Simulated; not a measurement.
## C₂H₅BrClSi: one change and its effect

System: C₂H₅BrClSi, charge −1.
Method of run A: RHF/def2-SVPD.

Text and figures count atoms from 1; the logs count them from 0 in places.

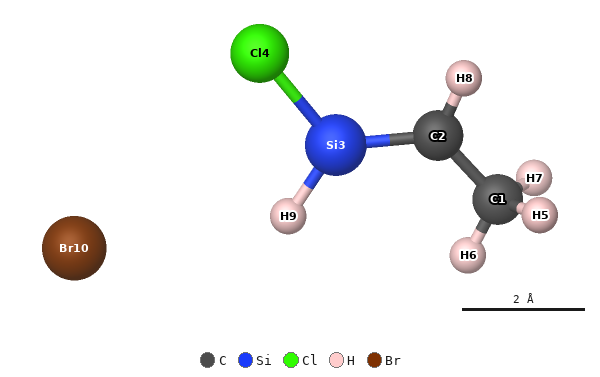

**Figure 1.** The structure (ball-and-stick view, seen at a tilt; atoms are numbered from 1 in the order of the input). Bond lengths as drawn: Cl–Si 2.06 Å, C–C 1.51 Å, C–H 1.09 Å, C–Si 1.69 Å and H–Si 1.46 Å.

**Input, run A**
```yaml
crystal:
  periodic: [false, false, false]
  atoms:
    - { symbol: C, position_ang: [2.2435, -0.063998, -3.2e-05] }
    - { symbol: C, position_ang: [0.811551, 0.416834, 3.4e-05] }
    - { symbol: Si, position_ang: [-0.569929, -0.559497, 2.0e-05] }
    - { symbol: Cl, position_ang: [-2.485122, 0.206661, -2.2e-05] }
    - { symbol: H, position_ang: [2.7797, 0.299711, 0.879673] }
    - { symbol: H, position_ang: [2.315909, -1.152557, -0.000229] }
    - { symbol: H, position_ang: [2.779621, 0.299978, -0.879673] }
    - { symbol: H, position_ang: [0.668596, 1.492405, 9.6e-05] }
    - { symbol: H, position_ang: [-0.615419, -2.022032, 1.0e-06] }
    - { symbol: Br, position_ang: [-3.4, -4.25, 0.0] }
total_charge: -1
basis:
  gaussian: { orbitals: def2-SVPD }
hamiltonian:
  xc: hf
output:
  forces: true
```

Command:
```bash
dft run input.yaml --threads 1 --pin off --max-ram 2560MiB --backend cpu --events-out ev --progress --plain --runs-dir out
```

Hardware: 1 thread of Arm Neoverse N1, 98 GiB of memory available, shared host.

**Output (run A)**
```
Engine: dft, aarch64-unknown-linux-gnu
Functional definition: HF
  exchange = exact_x
  correlation = 0
1667 factors; integrals over basis functions are off by at most 1.2e-3 eV
mean field evaluation 1: about -92487.6919 eV, gradient 2.7e1 eV
mean field evaluation 2: about -92487.7980 eV, gradient 2.7e1 eV
mean field evaluation 4: about -92490.5387 eV, gradient 3.6e0 eV
mean field evaluation 8: about -92490.5921 eV, gradient 3.2e-1 eV
mean field -92490.59306443 eV, -3398.9666027420 hartree, gradient 2.1e-5 eV, S^2 0.000000; 0 other end points of the search recorded, 0 dependent functions left out
the calculation of the forces begins
reference -92490.59306443 eV, -3398.9666027420 hartree; 42, 42 occupied and 130, 130 virtual orbitals, 1667 factors
Total energy: -92490.59306443 eV, -3398.9666027420 hartree
Atom 0 at     2.243500    -0.063998    -0.000032 Å, force    -0.060216     0.032098    -0.000332 eV/Å
Atom 1 at     0.811551     0.416834     0.000034 Å, force    -0.009433     0.174689     0.000204 eV/Å
Atom 2 at    -0.569929    -0.559497     0.000020 Å, force    -0.340328    -0.448980    -0.000050 eV/Å
Atom 3 at    -2.485122     0.206661    -0.000022 Å, force     0.159452     0.153136     0.000061 eV/Å
Atom 4 at     2.779700     0.299711     0.879673 Å, force     0.059589    -0.006595     0.033385 eV/Å
Atom 5 at     2.315909    -1.152557    -0.000229 Å, force    -0.009275    -0.004416     0.000167 eV/Å
Atom 6 at     2.779621     0.299978    -0.879673 Å, force     0.059844    -0.006557    -0.033349 eV/Å
Atom 7 at     0.668596     1.492405     0.000096 Å, force     0.042641     0.035358    -0.000046 eV/Å
Atom 8 at    -0.615419    -2.022032     0.000001 Å, force     0.021354     0.050998    -0.000041 eV/Å
Atom 9 at    -3.400000    -4.250000     0.000000 Å, force     0.076372     0.020269     0.000002 eV/Å
Dipole moment:     1.559402     1.925879    -0.000004 e Å
```

The input of run B differs as follows (lines with − go, lines with + come):
```diff
-    - { symbol: Br, position_ang: [-3.4, -4.25, 0.0] }
+    - { symbol: Br, position_ang: [-1.7, 2.55, 0.0] }
```

Predict how the results change.

With the same method and basis, run B lies 62.7 kcal/mol higher. The largest force goes from 0.563 to 6.816 eV/Å.

**Output (run B)**
```
Engine: dft, aarch64-unknown-linux-gnu
Functional definition: HF
  exchange = exact_x
  correlation = 0
1667 factors; integrals over basis functions are off by at most 1.2e-3 eV
mean field evaluation 1: about -92484.7640 eV, gradient 2.8e1 eV
mean field evaluation 2: about -92484.9715 eV, gradient 2.8e1 eV
mean field evaluation 4: about -92487.8067 eV, gradient 3.7e0 eV
mean field evaluation 8: about -92487.8707 eV, gradient 3.7e-1 eV
mean field -92487.87222955 eV, -3398.8666139046 hartree, gradient 2.4e-5 eV, S^2 0.000000; 0 other end points of the search recorded, 0 dependent functions left out
the calculation of the forces begins
reference -92487.87222955 eV, -3398.8666139046 hartree; 42, 42 occupied and 130, 130 virtual orbitals, 1667 factors
Total energy: -92487.87222955 eV, -3398.8666139046 hartree
Atom 0 at     2.243500    -0.063998    -0.000032 Å, force    -0.156818    -0.097719    -0.000336 eV/Å
Atom 1 at     0.811551     0.416834     0.000034 Å, force     0.718320    -0.186402     0.000231 eV/Å
Atom 2 at    -0.569929    -0.559497     0.000020 Å, force    -1.004736     0.552260    -0.000039 eV/Å
Atom 3 at    -2.485122     0.206661    -0.000022 Å, force    -1.404947    -6.444196     0.000007 eV/Å
Atom 4 at     2.779700     0.299711     0.879673 Å, force     0.066339     0.027300     0.042462 eV/Å
Atom 5 at     2.315909    -1.152557    -0.000229 Å, force     0.071644    -0.087150     0.000154 eV/Å
Atom 6 at     2.779621     0.299978    -0.879673 Å, force     0.066569     0.027339    -0.042416 eV/Å
Atom 7 at     0.668596     1.492405     0.000096 Å, force    -0.040551    -0.281718    -0.000068 eV/Å
Atom 8 at    -0.615419    -2.022032     0.000001 Å, force     0.194679    -0.161319    -0.000050 eV/Å
Atom 9 at    -1.700000     2.550000     0.000000 Å, force     1.489502     6.651605     0.000056 eV/Å
Dipole moment:     0.597144    -1.307821    -0.000008 e Å
```

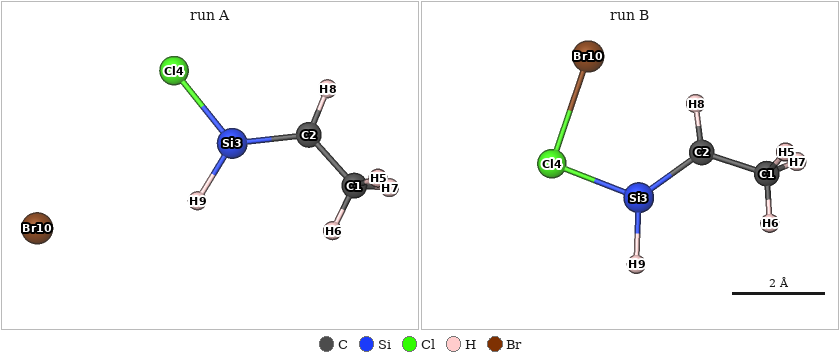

**Figure 2.** The two input geometries at one scale (ball-and-stick view, seen at a tilt). Br10 moves most after the best rigid fit: 4.71 Å. By element the largest moves are Br 4.71 Å, Cl 2.23 Å, H 1.46 Å, Si 1.22 Å, C 0.70 Å. Among the contacts that change: Cl4–Br10 4.550 → 2.471 Å.

**The two runs side by side**

| quantity | run A | run B |
| --- | --- | --- |
| outcome | converged | converged |
| total energy (hartree) | −3398.966603 | −3398.866614 |
| largest force (eV/Å) | 0.563 | 6.816 |
| basis functions | 172 | 172 |
| wall time (shared host) | 15 s | 15 s |
